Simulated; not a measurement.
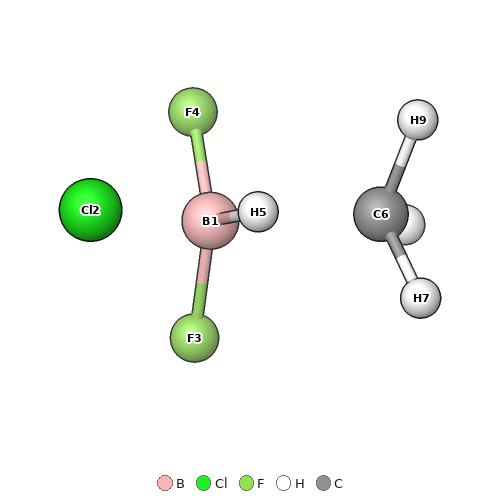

The system is the reacting system CH₄BClF₂ (fragments BClF₂ + CH₄ where the first distance is long, BF₂ + CH₄Cl where the second is long); the picture shows the reference structure. 
- First axis: distance Cl2–H5 (bond that forms). Second axis: distance B1–Cl2 (bond that breaks).
- Relaxed at each point: all other coordinates.
- The grid has 13 × 13 points. At 1 point there is no value.
- Points are written as (first, second).
- Energies: eV, counted from a guessed transition structure relaxed with its forming and breaking bonds held.
- Energies and slopes of some neighbouring points disagree (a jump in structure or state, or too coarse a mesh). The reference is spin-restricted, so regions where a bond is pulled apart into radicals lie too high.
- All numbers below come from RHF/def2-SVP.

Its coordinates:

```yaml
atoms:
  - { symbol: B, position_ang: [-0.7216, -0.2173, -0.5144] }
  - { symbol: Cl, position_ang: [-0.2793, -2.3298, -0.2642] }
  - { symbol: F, position_ang: [-0.5352, 0.1025, -1.7723] }
  - { symbol: F, position_ang: [-1.8468, 0.0536, 0.1013] }
  - { symbol: H, position_ang: [0.3560, -0.7648, 0.2233] }
  - { symbol: C, position_ang: [0.6400, 0.5789, 0.4694] }
  - { symbol: H, position_ang: [1.6627, 0.5555, 0.1034] }
  - { symbol: H, position_ang: [0.1449, 1.4752, 0.1002] }
  - { symbol: H, position_ang: [0.5794, 0.5461, 1.5533] }
```

Range: distance Cl2–H5 (bond that forms) from 1.197 to 2.997 Å; distance B1–Cl2 (bond that breaks) from 1.674 to 3.474 Å.

Question: What landscape does the calculation give?

Answer: The lowest grid point is at (2.997 Å, 1.755 Å), −2.9 eV from a guessed transition structure relaxed with its forming and breaking bonds held. It lies in a valley that leaves the map towards separated partners. Some other grid points that lie below all their computed neighbours, which need not make them true minima: (2.630 Å, 3.288 Å) (4.7 eV higher). The highest grid point, (1.197 Å, 3.474 Å), lies 9.6 eV above the lowest.

| second ↓, first → | 1.197 | 1.278 | 1.389 | 1.515 | 1.653 | 1.800 | 1.954 | 2.115 | 2.281 | 2.453 | 2.630 | 2.811 | 2.997 |
| --- | --- | --- | --- | --- | --- | --- | --- | --- | --- | --- | --- | --- | --- |
| 3.474 | 6.7 | 6.0 | 5.3 | 4.6 | 4.0 | 3.6 | 3.3 | 3.1 | 3.0 | 2.9 | 1.9 | 2.1 | 2.2 |
| 3.288 | 6.4 | 5.7 | 4.9 | 4.2 | 3.6 | 3.1 | 2.8 | 2.7 | 2.5 | 2.5 | 1.7 | 1.9 | 2.0 |
| 3.107 | 6.0 | 5.3 | 4.4 | 3.7 | 3.1 | 2.7 | 2.4 | 2.2 | 2.0 | 2.0 | 1.9 | 1.9 | 1.9 |
| 2.930 | 5.7 | 4.8 | 3.9 | 3.2 | 2.6 | 2.1 | 1.8 | 1.6 | 1.5 | 1.4 | 1.4 | 1.3 | 1.3 |
| 2.758 | 5.3 | 4.4 | 3.4 | 2.6 | 2.0 | 1.6 | 1.2 | 1.0 | 0.9 | 0.9 | 0.8 | 0.8 | 0.7 |
| 2.592 | 4.8 | 3.9 | 2.9 | 2.0 | 1.4 | 0.9 | 0.6 | 0.4 | 0.3 | 0.2 | 0.2 | 0.2 | – |
| 2.431 | 4.4 | 3.3 | 2.3 | 1.4 | 0.8 | 0.3 | 0.0 | −0.2 | −0.4 | −0.4 | −0.5 | −0.5 | −0.5 |
| 2.277 | 3.9 | 2.8 | 1.7 | 0.8 | 0.1 | −0.4 | −0.7 | −0.9 | −1.0 | −1.1 | −1.2 | −1.2 | −1.2 |
| 2.130 | 3.5 | 2.3 | 1.2 | 0.2 | −0.5 | −1.0 | −1.3 | −1.6 | −1.7 | −1.8 | −1.8 | −1.8 | −1.8 |
| 1.992 | 3.1 | 1.9 | 0.7 | −0.3 | −1.0 | −1.5 | −1.9 | −2.1 | −2.2 | −2.3 | −2.4 | −2.4 | −2.4 |
| 1.866 | 2.9 | 1.7 | 0.4 | −0.6 | −1.4 | −1.9 | −2.3 | −2.5 | −2.6 | −2.7 | −2.7 | −2.8 | −2.8 |
| 1.755 | 2.9 | 1.7 | 0.4 | −0.7 | −1.5 | −2.0 | −2.4 | −2.6 | −2.8 | −2.8 | −2.9 | −2.9 | −2.9 |
| 1.674 | 3.1 | 1.8 | 0.5 | −0.5 | −1.3 | −1.9 | −2.3 | −2.5 | −2.7 | −2.8 | −2.8 | −2.8 | −2.8 |

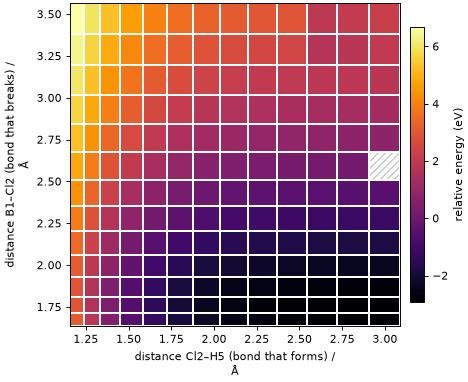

In the figure: one coloured cell a grid point, hatched blanks where no value was computed.

The whole map (168 points run) took 22 min on 1 thread of Intel(R) Xeon(R) 6975P-C (Granite Rapids) (shared host).
